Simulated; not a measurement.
## Electronic structure of C$_{2}$H$_{6}$N$_{2}$O in real space

```tsv
atom	x (Å)	y (Å)	z (Å)
C	-0.9273	0.6407	0.3234
N	-1.2842	-0.3514	1.2722
C	0.7636	-0.4597	-0.8893
N	2.0561	-0.4273	-1.2178
O	0.4968	0.6116	-0.1237
H	-1.0380	1.6461	0.7482
H	-1.5408	0.5357	-0.5801
H	-0.7154	-0.2815	2.1203
H	-1.1403	-1.2813	0.8663
H	2.7006	0.3183	-0.9170
H	2.4283	-1.1555	-1.8171
```

Method: RKS PBE/def2-mTZVP.

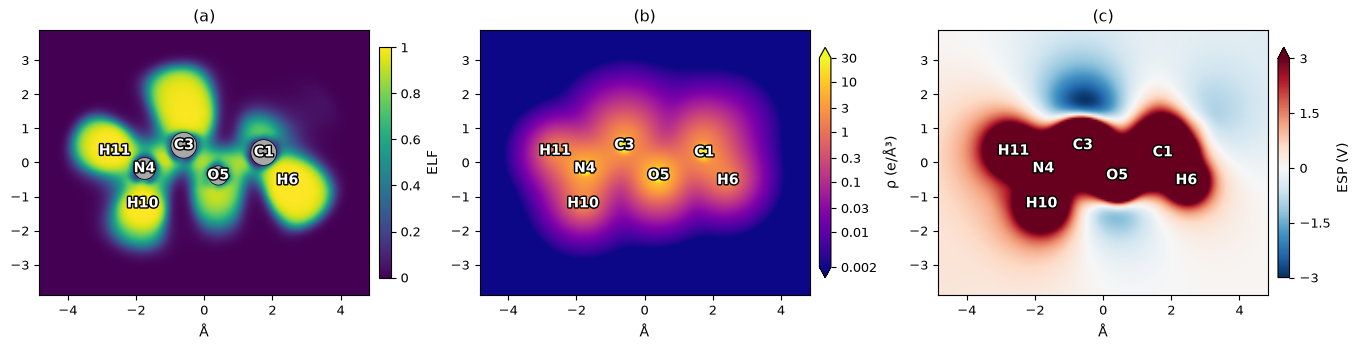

Figure 1. (a) electron localisation function; (b) electron density; (c) molecular electrostatic potential on the plane of atoms N4, C3 and O5. Grey discs cover the atomic cores in the ELF map.

**Read the bonding off the picture.**

- The plane passes through C, N, O and H nuclei.
- C–N (1.33 Å): the density is about 2.4 e/Å³ at the midpoint; the ELF peaks at about 0.90 between the atoms, as expected for localised, covalent bonding.
- C–O (1.34 Å): the density is about 2.4 e/Å³ at the midpoint; the ELF peaks at about 0.85 between the atoms, as expected for a shared but strongly polarised pair.
- N–H (1.01 Å): ρ at the midpoint is about 2.9 e/Å³; the ELF climbs to about 1 towards the hydrogen, as it does in any bond to H: an ordinary covalent bond to hydrogen.
- C–O (1.49 Å): ρ is about 1.7 e/Å³ halfway, with its minimum of 1.5 e/Å³ about 0.6 Å from C; the ELF peaks at about 0.85 between the atoms, as expected for a shared but strongly polarised pair.
- C–H (1.10 Å): ρ is about 2 e/Å³ halfway; the ELF climbs to about 1 towards the hydrogen; a covalent bond by its length.
- The ELF also peaks beside O5 and C3, away from the bonds: lone-pair regions.
- In this plane, outside the dense part of the molecule, the potential is most negative (−2.9 V) near C3.

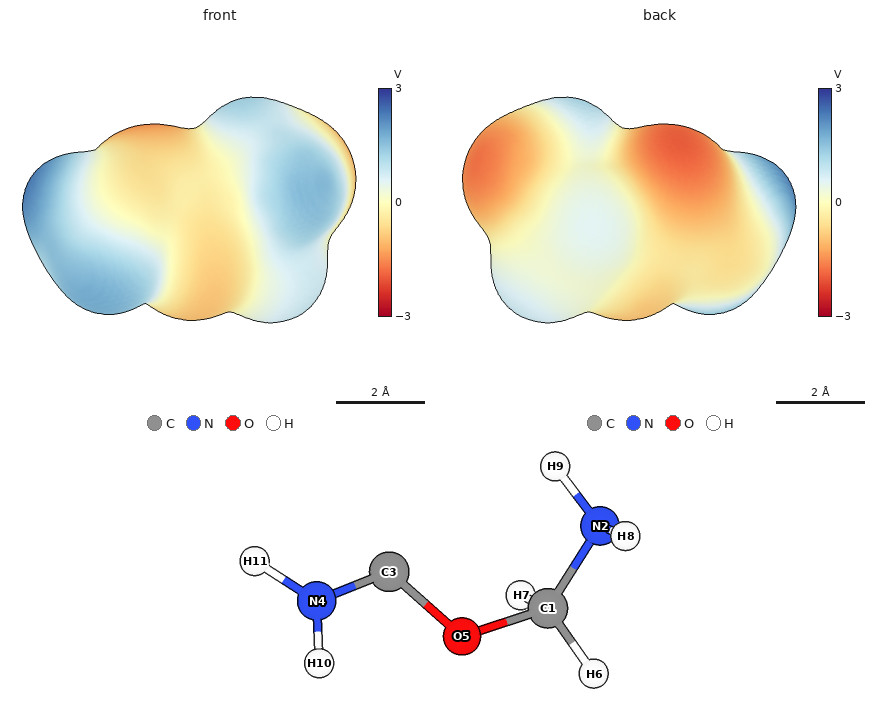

Figure 2. The molecular electrostatic potential painted on the density surface at 0.002 e/bohr³, seen from the front and from behind; the colour scale runs from red (negative) to blue (positive). The bare structure is drawn below in the same view.

**Where is the surface potential most negative and most positive?**

The most negative region (about −1.9 V) lies over C3, the most positive (about +2.2 V) over H11.

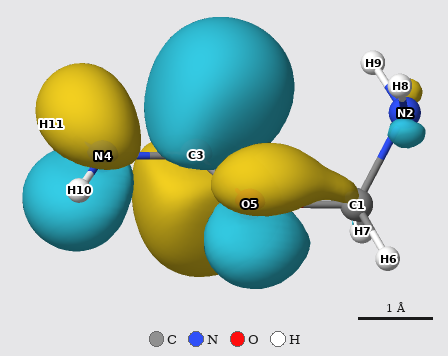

Figure 3. The LUMO at ±0.1 Å⁻³ᐟ² (yellow and cyan are the two phases), seen across its widest extent.

**Where does this orbital lie, and at what energy?**

It lies mainly on C3 (about 55 %), N4 (about 20 %) and O5 (about 15 %). Its energy is −0.65 eV.

The PBE/def2-mTZVP relaxation behind this (11 atoms in its input) took 86 s (wall time) on 2 threads of Arm Neoverse V2, with a peak memory of 0.14 GiB. Launch command: `dft run input.yaml --threads 2 --pin off --max-ram 3072MiB --backend cpu --events-out ev --progress --plain --runs-dir out`. The host was shared, and the program was a development build.
